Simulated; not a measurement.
# Electron–phonon coupling in Ta₂Al

Ta₂Al, tetragonal, space group I4/mmm (No. 139); a = 3.409 Å and c = 8.791 Å. Computed with PBEsol: phonons by linear response on 3 × 3 × 3 wavevectors and couplings interpolated to a 12 × 12 × 12 mesh, at the computed lattice constants.

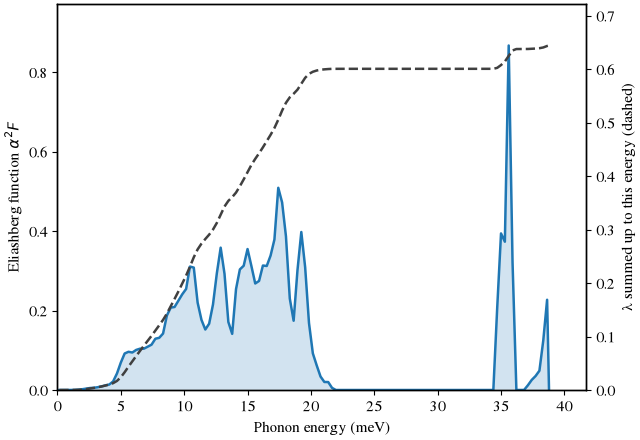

α²F counts the phonons at each energy, weighted by how strongly they scatter electrons at the Fermi level; λ is twice the integral of α²F(ω)/ω. The dashed line ends at λ = 0.65. Phonons under 12.8 meV supply half of it. The logarithmic mean of the phonon energies, weighted by the coupling, is 12.1 meV. With μ* = 0.1 for the Coulomb repulsion the Allen–Dynes formula turns these numbers into a superconducting transition near 4 K, an estimate that depends strongly on λ and μ*.

Spin–orbit coupling is left out; with Ta in the crystal it can change these values noticeably.

This is a hypothetical crystal: its structure was drawn up for calculations, not measured.

Run time: 13 min on 4 threads of Arm Neoverse V1, shared host (DFPT phonons and electron-phonon coupling, PBEsol, Ta2Al, 3 atoms, k-mesh 9×9×9, cutoff 420 eV, q-mesh 3×3×3, dense mesh 12×12×12).
